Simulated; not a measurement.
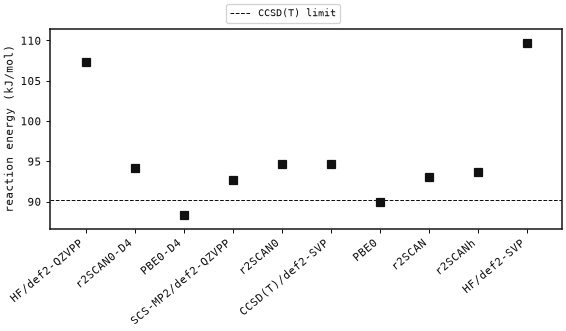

Electronic reaction energy of MgHCl ([MgH][Cl]) + CH₄S (CS) → CH₄MgS (C[S][MgH]) + HCl (Cl) (SMILES in brackets) at several levels (functionals in def2-TZVPP unless a basis is named), isolated molecules at PBE0-D4 triple-zeta geometries, minima by their frequencies, no zero-point or thermal terms. The line is frozen-core CCSD(T) at the basis limit (MP2 extrapolated from triple and quadruple zeta, plus CCSD(T) less MP2 in a smaller set). No dispersion term is added to r2SCAN0, PBE0, r2SCAN and r2SCANh. The distance of SCS-MP2/def2-QZVPP, CCSD(T)/def2-SVP and HF/def2-SVP to the limit includes basis error.

Question: What do zero-point energy and temperature add?

Answer: Zero-point change −5.0 kJ/mol; at 298.15 K and 1 bar the CCSD(T) limit plus thermal terms gives an enthalpy of reaction of 87.7 and a free energy of 85.5 kJ/mol (harmonic PBE0-D4 modes, ideal gas).

Question: Give the values.

Answer:
| level | kJ/mol | less CCSD(T) limit |
| --- | --- | --- |
| HF/def2-QZVPP | 107.3 | 17.1 |
| r2SCAN0-D4 | 94.1 | 3.9 |
| PBE0-D4 | 88.4 | −1.8 |
| SCS-MP2/def2-QZVPP | 92.6 | 2.5 |
| r2SCAN0 | 94.7 | 4.5 |
| CCSD(T)/def2-SVP | 94.6 | 4.5 |
| PBE0 | 89.9 | −0.2 |
| r2SCAN | 93.1 | 2.9 |
| r2SCANh | 93.7 | 3.6 |
| HF/def2-SVP | 109.7 | 19.6 |
| CCSD(T) limit | 90.2 | 0.0 |

Known limits of this run: outer-core shells are correlated without core-valence functions, which makes the correlated values less sure.
